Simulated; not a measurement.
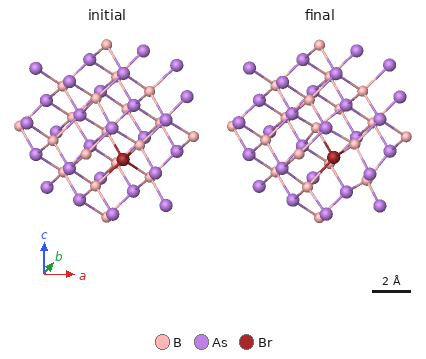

The structure of a defect cell of composition B32As31Br (cell charge −1) before (left) and after (right) a relaxation, at one scale.

The picture is a ball-and-stick view of the atoms within 5.8 Å of the atom that moves most (axes of the cell of the calculation (origin shifted)), seen slightly off an axis.

Theory: DFT, PBEsol, PAW, plane waves. (plane-wave cutoff 420 eV; k-point mesh 1 × 1 × 1; mesh shifted by (0.25, 0.25, 0.25); collinear spin; atoms relaxed in a fixed cell; force threshold 0.03 eV/Å; at most 80 steps)

Q: Summarise the run.

A: After 7 accepted moves (8 points after the start) the energy has fallen by 1.957 eV per cell of the calculation. The largest force component goes from 2.2 to 0.021 eV/Å. 1 step only repeated the SCF at the same geometry. The largest move is that of a B atom, 0.35 Å roughly along [−2 2 1]. Largest moves by element: B 0.35 Å, Br 0.21 Å, As 0.10 Å. The lattice vectors keep their values. Some distances before and after: B–Br 2.090 → 2.623 Å, B–Br 2.044 → 2.313 Å, B–Br 2.035 → 2.250 Å, As–B 2.075 → 1.973 Å. Among the angles between lasting bonds that change: As–B–Br 108.8° → 96.2°, As–B–Br 108.2° → 97.4°, As–B–As 108.2° → 117.8°. Cost: 13 s on 1 × NVIDIA GB300 Max-Q with 8 threads of Arm Neoverse-V2, peak memory 2 GiB.

Limits of the set-up: the cell is charged, on a uniform background, and energies carry no finite-size correction.
